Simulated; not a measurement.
# 50SiO₂–20Al₂O₃–15Li₂O–15ZnO (mol %) glass: distribution of bond angles

A 50SiO₂–20Al₂O₃–15Li₂O–15ZnO (mol %) glass at 2.97 g/cm³. The cell comes from a melt at 4000 K, run with the pair potential of Pedone and co-workers (2006) and cooled to 300 K at 20 K/ps. After that the atoms were relaxed with LDA in the fixed cell.

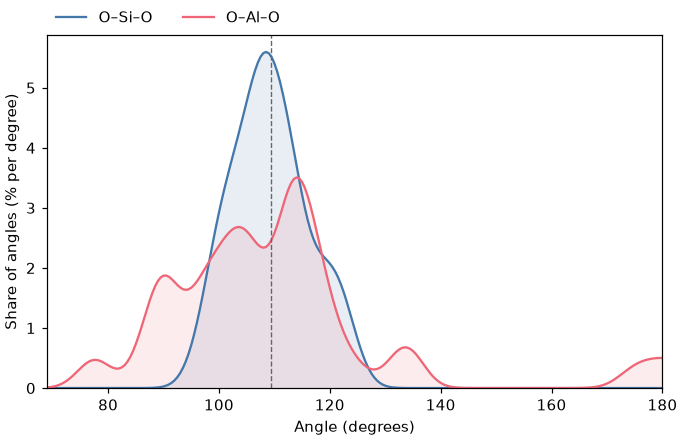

The O–Si–O angles average 109.3° with a standard deviation of 6.6°; every Si atom has four neighbours, and a regular tetrahedron has 109.5° (dashed). The O–Al–O angles average 108.7° with a standard deviation of 18.2°; 6 of the 8 Al atoms have four neighbours and 2 five, counted to 2.4 Å. The curves are smoothed by 3°.

Unless a measurement is named, the values are calculated.

Measured cost: 55 s on 4 threads of Arm Neoverse V1, shared host (relaxation of atoms, LDA, Li6Al8Zn3Si10O38, 65 atoms, k-mesh 1×1×1, cutoff 420 eV).
